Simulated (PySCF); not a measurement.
## Run report: BH3F (charge −1), geometry relaxation (part 1 of 2)

BH3F, charge −1, SMILES [BH3-]F, computed with revPBE/ma-def2-SVP, RKS, dispersion D4 (PySCF 2.14.0).

The atoms were displaced at random from an optimised geometry. Figures and captions count atoms from 1; the log counts them from 0 in places.

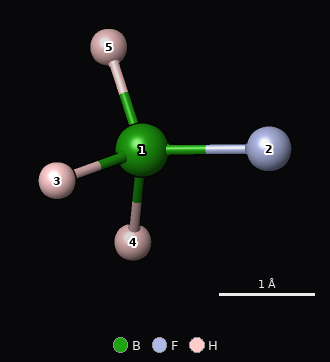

**Figure 1.** The starting structure (ball-and-stick view, seen at a tilt; atoms are numbered from 1 in the order of the input). Bond lengths as drawn: B–F 1.41 Å and B–H 1.27 to 1.31 Å.

### Input (input.py)
```python
# [BH3-]F
from pyscf import gto, dft
from pyscf.geomopt.geometric_solver import kernel as optimise

mol = gto.Mole()
mol.atom = 'start.xyz'
mol.charge = -1
mol.basis = 'ma-def2-svp'
mol.max_memory = 1860
mol.spin = 0
mol.verbose = 3
mol.build()

calc0 = dft.RKS(mol, xc='revpbe')
calc0 = calc0.density_fit(auxbasis='cc-pvtz-jkfit')
calc0.disp = 'd4'
converged, mol_eq = optimise(calc0, maxsteps=100, convergence_set='GAU_TIGHT')
print('converged:', converged)
print(mol_eq.tostring())

calc0.reset(mol_eq)
mol = mol_eq
calc0.kernel()
e_final = calc0.e_tot
print('E = %.10f Eh' % e_final)
```

### File start.xyz
```
5

B     -0.011826     0.017503    -0.029303
F      0.895499    -0.728818     0.747228
H     -1.151163     0.256042     0.468094
H     -0.326333    -0.724252    -1.063142
H      0.475468     1.110925    -0.462793
```

Command:
```bash
OMP_NUM_THREADS=1 python input.py
```

### Output
```
#|     Arguments passed to driver run_optimizer():      |#
convergence_set           GAU_TIGHT
customengine              <pyscf.geomopt.geometric_solver.PySCFEngine object>
maxiter                   100
----------------------------------------------------------
Custom engine selected.
Bonds will be generated from interatomic distances less than 1.20 times sum of covalent radii
15 internal coordinates being used (instead of 15 Cartesians)
Internal coordinate system (atoms numbered from 1):
Distance 1-2
Distance 1-3
Distance 1-4
Distance 1-5
Angle 2-1-3
Angle 2-1-4
Angle 2-1-5
Angle 3-1-4
Angle 3-1-5
Angle 4-1-5
Translation-X 1-5
Translation-Y 1-5
Translation-Z 1-5
Rotation-A 1-5
Rotation-B 1-5
Rotation-C 1-5
<class 'geometric.internal.Distance'> : 4
<class 'geometric.internal.Angle'> : 6
<class 'geometric.internal.TranslationX'> : 1
<class 'geometric.internal.TranslationY'> : 1
<class 'geometric.internal.TranslationZ'> : 1
<class 'geometric.internal.RotationA'> : 1
<class 'geometric.internal.RotationB'> : 1
<class 'geometric.internal.RotationC'> : 1
> ===== Optimization Info: ====
> Job type: Energy minimization
> Maximum number of optimization cycles: 100
> Initial / maximum trust radius (Angstrom): 0.100 / 0.300
> Convergence Criteria:
> Will converge when all 5 criteria are reached:
>  |Delta-E| < 1.00e-06
>  RMS-Grad  < 1.00e-05
>  Max-Grad  < 1.50e-05
>  RMS-Disp  < 4.00e-05
>  Max-Disp  < 6.00e-05
> === End Optimization Info ===

Geometry optimization cycle 1
Cartesian coordinates (Angstrom)
 Atom        New coordinates             dX        dY        dZ
   B  -0.011826   0.017503  -0.029303    0.000000  0.000000  0.000000
   F   0.895499  -0.728818   0.747228    0.000000  0.000000  0.000000
   H  -1.151163   0.256042   0.468094    0.000000  0.000000  0.000000
   H  -0.326333  -0.724252  -1.063142    0.000000  0.000000  0.000000
   H   0.475468   1.110925  -0.462793    0.000000  0.000000  0.000000

WARN: Mole.unit (angstrom) is changed to Bohr

converged SCF energy = -126.421974622486
--------------- DFRKS_Scanner gradients ---------------
         x                y                z
0 B     0.0241297035    -0.0033359554     0.0392435241
1 F    -0.0174243026     0.0107370942    -0.0243510060
2 H    -0.0007478121    -0.0010103561    -0.0114773558
3 H    -0.0029935013    -0.0055084490    -0.0011481818
4 H    -0.0028002064    -0.0006773207    -0.0023423054
----------------------------------------------
cycle 1: E = -126.421974622  dE = -126.422  norm(grad) = 0.0577322
Step    0 : Gradient = 2.582e-02/4.619e-02 (rms/max) Energy = -126.4219746225
Hessian Eigenvalues: 5.00000e-02 5.00000e-02 5.00000e-02 ... 2.00122e-01 2.04212e-01 4.42765e-01

Geometry optimization cycle 2
Cartesian coordinates (Angstrom)
 Atom        New coordinates             dX        dY        dZ
   B  -0.029563  -0.007373  -0.073936   -0.017737 -0.024876 -0.044633
   F   0.883574  -0.708109   0.798880   -0.011925  0.020709  0.051652
   H  -1.130332   0.255302   0.516020    0.020831 -0.000740  0.047926
   H  -0.330605  -0.715935  -1.117444   -0.004272  0.008317 -0.054302
   H   0.479899   1.096667  -0.459451    0.004431 -0.014258  0.003342
converged SCF energy = -126.425995675435
--------------- DFRKS_Scanner gradients ---------------
         x                y                z
0 B     0.0137386170    -0.0067278125     0.0147654205
1 F    -0.0082217151     0.0076615861    -0.0081369443
2 H    -0.0006573088     0.0006026091    -0.0024326269
3 H    -0.0037750350    -0.0017882160    -0.0046030611
4 H    -0.0011635569     0.0004425618     0.0002958637
----------------------------------------------
cycle 2: E = -126.425995675  dE = -0.00402105  norm(grad) = 0.0262968
Step    1 : Displace = 4.915e-02/5.665e-02 (rms/max) Trust = 1.000e-01 (=) Grad = 1.176e-02/2.126e-02 (rms/max) E (change) = -126.4259956754 (-4.021e-03) Quality = 1.173
Hessian Eigenvalues: 4.99604e-02 5.00000e-02 5.00000e-02 ... 2.01765e-01 2.10808e-01 3.70952e-01

Geometry optimization cycle 3
Cartesian coordinates (Angstrom)
 Atom        New coordinates             dX        dY        dZ
   B  -0.043890  -0.005100  -0.088016   -0.014327  0.002273 -0.014080
   F   0.878296  -0.721389   0.805226   -0.005278 -0.013280  0.006346
   H  -1.130286   0.251642   0.536374    0.000046 -0.003660  0.020354
   H  -0.312147  -0.711767  -1.114076    0.018459  0.004169  0.003368
   H   0.485078   1.093005  -0.467490    0.005179 -0.003662 -0.008039
converged SCF energy = -126.426785834082
--------------- DFRKS_Scanner gradients ---------------
         x                y                z
0 B     0.0052193467    -0.0046996728     0.0026265550
1 F    -0.0035559320     0.0032561570    -0.0026161956
2 H    -0.0010512643     0.0003291600     0.0007001526
3 H    -0.0006357656     0.0006589254    -0.0005011583
4 H    -0.0000413667     0.0006585793    -0.0003031886
----------------------------------------------
cycle 3: E = -126.426785834  dE = -0.000790159  norm(grad) = 0.00946782
Step    2 : Displace = 1.718e-02/2.240e-02 (rms/max) Trust = 1.414e-01 (+) Grad = 4.234e-03/7.498e-03 (rms/max) E (change) = -126.4267858341 (-7.902e-04) Quality = 1.224
Hessian Eigenvalues: 4.96643e-02 5.00000e-02 5.00000e-02 ... 2.01221e-01 2.08699e-01 3.13435e-01

Geometry optimization cycle 4
Cartesian coordinates (Angstrom)
 Atom        New coordinates             dX        dY        dZ
   B  -0.049428  -0.003464  -0.089649   -0.005538  0.001636 -0.001633
   F   0.880278  -0.732615   0.806082    0.001982 -0.011226  0.000856
   H  -1.129572   0.251219   0.539008    0.000714 -0.000424  0.002634
   H  -0.307075  -0.714752  -1.110995    0.005071 -0.002985  0.003081
   H   0.487316   1.090082  -0.464993    0.002238 -0.002923  0.002497
converged SCF energy = -126.42689308235
--------------- DFRKS_Scanner gradients ---------------
         x                y                z
0 B     0.0011094090    -0.0018429698    -0.0000145961
1 F    -0.0009966336     0.0009700003    -0.0006692834
2 H    -0.0004281569     0.0002080702     0.0005738835
3 H     0.0002258988     0.0005683286     0.0002969069
4 H     0.0000575669     0.0003302728    -0.0002592908
----------------------------------------------
cycle 4: E = -126.426893082  dE = -0.000107248  norm(grad) = 0.00286486
Step    3 : Displace = 5.471e-03/8.615e-03 (rms/max) Trust = 2.000e-01 (+) Grad = 1.281e-03/2.151e-03 (rms/max) E (change) = -126.4268930823 (-1.072e-04) Quality = 1.191
Hessian Eigenvalues: 4.72035e-02 5.00000e-02 5.00000e-02 ... 2.01306e-01 2.07021e-01 2.74689e-01

Geometry optimization cycle 5
Cartesian coordinates (Angstrom)
 Atom        New coordinates             dX        dY        dZ
   B  -0.050203  -0.004669  -0.088618   -0.000775 -0.001205  0.001031
   F   0.881000  -0.741420   0.806578    0.000722 -0.008804  0.000496
   H  -1.128605   0.249378   0.538270    0.000967 -0.001841 -0.000738
   H  -0.308004  -0.717704  -1.110293   -0.000929 -0.002952  0.000702
   H   0.489979   1.086810  -0.460566    0.002663 -0.003272  0.004427
converged SCF energy = -126.426905635983
--------------- DFRKS_Scanner gradients ---------------
         x                y                z
0 B    -0.0001148874    -0.0002039269    -0.0000895129
1 F    -0.0000189845     0.0001332768    -0.0000164779
2 H    -0.0000000970     0.0000888169     0.0001078578
3 H     0.0001683727     0.0000955430     0.0000797059
4 H    -0.0000385383     0.0001419096    -0.0001346160
----------------------------------------------
cycle 5: E = -126.426905636  dE = -1.25536e-05  norm(grad) = 0.00042929
Step    4 : Displace = 2.211e-03/2.770e-03 (rms/max) Trust = 2.828e-01 (+) Grad = 1.920e-04/2.506e-04 (rms/max) E (change) = -126.4269056360 (-1.255e-05) Quality = 1.004
Hessian Eigenvalues: 3.41658e-02 4.99997e-02 5.00000e-02 ... 2.03386e-01 2.04810e-01 2.82215e-01

Geometry optimization cycle 6
Cartesian coordinates (Angstrom)
 Atom        New coordinates             dX        dY        dZ
   B  -0.050023  -0.007847  -0.087674    0.000180 -0.003178  0.000944
   F   0.879694  -0.749703   0.806574   -0.001306 -0.008283 -0.000004
   H  -1.128174   0.246658   0.538106    0.000430 -0.002720 -0.000163
   H  -0.309880  -0.719366  -1.110598   -0.001876 -0.001662 -0.000305
   H   0.493339   1.082470  -0.456423    0.003360 -0.004341  0.004143
converged SCF energy = -126.426907261905
--------------- DFRKS_Scanner gradients ---------------
         x                y                z
0 B    -0.0003115274     0.0003154792    -0.0000542887
1 F     0.0002470325    -0.0000426052     0.0001568141
2 H     0.0000984336     0.0000190301    -0.0000732854
3 H     0.0000593194    -0.0000649889    -0.0000052510
4 H    -0.0000730270     0.0000460439    -0.0000579001
----------------------------------------------
cycle 6: E = -126.426907262  dE = -1.62592e-06  norm(grad) = 0.000566526
Step    5 : Displace = 8.975e-04/1.083e-03 (rms/max) Trust = 3.000e-01 (+) Grad = 2.534e-04/4.467e-04 (rms/max) E (change) = -126.4269072619 (-1.626e-06) Quality = 0.662
Hessian Eigenvalues: 6.21458e-03 4.99998e-02 5.00000e-02 ... 2.02032e-01 2.28179e-01 3.96824e-01

Geometry optimization cycle 7
Cartesian coordinates (Angstrom)
 Atom        New coordinates             dX        dY        dZ
   B  -0.049624  -0.025059  -0.083900    0.000399 -0.017212  0.003773
   F   0.870062  -0.790576   0.805118   -0.009632 -0.040873 -0.001455
   H  -1.126805   0.233561   0.538749    0.001369 -0.013097  0.000643
   H  -0.318622  -0.725796  -1.113701   -0.008742 -0.006430 -0.003102
   H   0.509407   1.060374  -0.437627    0.016068 -0.022095  0.018796
converged SCF energy = -126.426908673122
--------------- DFRKS_Scanner gradients ---------------
         x                y                z
0 B    -0.0006643588     0.0017305778    -0.0000055182
1 F     0.0009618672    -0.0004908807     0.0006327716
2 H     0.0002936451    -0.0002021168    -0.0005436207
3 H    -0.0002849070    -0.0004828496    -0.0001864456
4 H    -0.0001579565    -0.0002398311     0.0001702584
----------------------------------------------
cycle 7: E = -126.426908673  dE = -1.41122e-06  norm(grad) = 0.00242611
Step    6 : Displace = 2.651e-03/3.298e-03 (rms/max) Trust = 3.000e-01 (=) Grad = 1.085e-03/1.854e-03 (rms/max) E (change) = -126.4269086731 (-1.411e-06) Quality = 0.148
Poor-quality step dominated by net translation/rotation detected; will project out net forces and torques past this point.
Hessian Eigenvalues: 1.57110e-03 4.99999e-02 5.00000e-02 ... 2.01992e-01 2.36830e-01 6.22635e-01

Geometry optimization cycle 8
Cartesian coordinates (Angstrom)
 Atom        New coordinates             dX        dY        dZ
   B  -0.050173  -0.041452  -0.081389   -0.000550 -0.016392  0.002511
   F   0.858469  -0.827729   0.802215   -0.011593 -0.037153 -0.002903
   H  -1.126403   0.222316   0.539758    0.000402 -0.011245  0.001009
   H  -0.326700  -0.730167  -1.118103   -0.008078 -0.004371 -0.004402
   H   0.523145   1.039864  -0.421828    0.013739 -0.020511  0.015799
converged SCF energy = -126.426912898007
--------------- DFRKS_Scanner gradients ---------------
         x                y                z
0 B    -0.0006476509     0.0023377967     0.0000430505
1 F     0.0012416645    -0.0006893208     0.0008238420
2 H     0.0003344068    -0.0003182992    -0.0007383674
3 H    -0.0004755072    -0.0006649544    -0.0002521925
4 H    -0.0001939890    -0.0003818615     0.0002839954
----------------------------------------------
cycle 8: E = -126.426912898  dE = -4.22488e-06  norm(grad) = 0.00321504
Step    7 : Displace = 1.324e-03/1.741e-03 (rms/max) Trust = 1.325e-03 (-) Grad = 1.454e-03/2.454e-03 (rms/max) E (change) = -126.4269128980 (-4.225e-06) Quality = 0.295
Hessian Eigenvalues: 7.00487e-03 4.99977e-02 5.00000e-02 ... 2.01945e-01 2.26072e-01 3.21728e-01

Geometry optimization cycle 9
Cartesian coordinates (Angstrom)
 Atom        New coordinates             dX        dY        dZ
   B  -0.050113  -0.042711  -0.081507    0.000060 -0.001259 -0.000118
   F   0.856442  -0.827827   0.801579   -0.002027 -0.000098 -0.000636
   H  -1.126321   0.222733   0.541329    0.000082  0.000416  0.001571
   H  -0.325910  -0.728808  -1.119073    0.000791  0.001359 -0.000970
   H   0.523850   1.039260  -0.421972    0.000705 -0.000604 -0.000143
converged SCF energy = -126.426924217385
--------------- DFRKS_Scanner gradients ---------------
         x                y                z
0 B    -0.0002566627     0.0014263440     0.0000038124
1 F     0.0007668129    -0.0002276603     0.0004868245
2 H     0.0001647693    -0.0002276512    -0.0004350102
3 H    -0.0003194153    -0.0004242928    -0.0001055493
4 H    -0.0000983711    -0.0002608055     0.0002142955
----------------------------------------------
cycle 9: E = -126.426924217  dE = -1.13194e-05  norm(grad) = 0.00191369
Step    8 : Displace = 1.398e-03/1.664e-03 (rms/max) Trust = 1.325e-03 (=) Grad = 8.684e-04/1.478e-03 (rms/max) E (change) = -126.4269242174 (-1.132e-05) Quality = 1.202
Hessian Eigenvalues: 6.88742e-03 4.88707e-02 5.00000e-02 ... 2.03803e-01 2.07160e-01 2.64300e-01

Geometry optimization cycle 10
Cartesian coordinates (Angstrom)
 Atom        New coordinates             dX        dY        dZ
   B  -0.050199  -0.044364  -0.081454   -0.000086 -0.001653  0.000053
   F   0.853440  -0.829891   0.800668   -0.003002 -0.002064 -0.000911
   H  -1.125797   0.223813   0.543571    0.000524  0.001080  0.002242
   H  -0.324635  -0.726580  -1.120562    0.001275  0.002228 -0.001489
   H   0.525056   1.038367  -0.421675    0.001206 -0.000893  0.000297
converged SCF energy = -126.426931293088
--------------- DFRKS_Scanner gradients ---------------
         x                y                z
0 B     0.0000303469     0.0003892210    -0.0000413017
1 F     0.0002870304     0.0001886279     0.0001595870
2 H     0.0000263254    -0.0000913406    -0.0000896109
3 H    -0.0000688262    -0.0001365967     0.0000683348
4 H    -0.0000122691    -0.0000668189     0.0000780104
----------------------------------------------
cycle 10: E = -126.426931293  dE = -7.0757e-06  norm(grad) = 0.000594464
Step    9 : Displace = 1.832e-03/2.243e-03 (rms/max) Trust = 1.874e-03 (+) Grad = 2.501e-04/4.236e-04 (rms/max) E (change) = -126.4269312931 (-7.076e-06) Quality = 0.900
Hessian Eigenvalues: 6.75165e-03 4.67064e-02 5.00000e-02 ... 2.03643e-01 2.11049e-01 2.73509e-01

Geometry optimization cycle 11
Cartesian coordinates (Angstrom)
 Atom        New coordinates             dX        dY        dZ
   B  -0.049950  -0.053397  -0.079552    0.000249 -0.009033  0.001902
   F   0.844241  -0.852351   0.798126   -0.009199 -0.022460 -0.002542
   H  -1.123879   0.221124   0.546774    0.001918 -0.002689  0.003202
   H  -0.327408  -0.723943  -1.124795   -0.002773  0.002638 -0.004233
   H   0.535442   1.027313  -0.411284    0.010385 -0.011054  0.010391
converged SCF energy = -126.426940148934
```

Timing: the PySCF run behind this (5 atoms in its input) took 28 s (wall time) on one thread of Arm Neoverse V2. The host was shared with other jobs, which can slow a run.
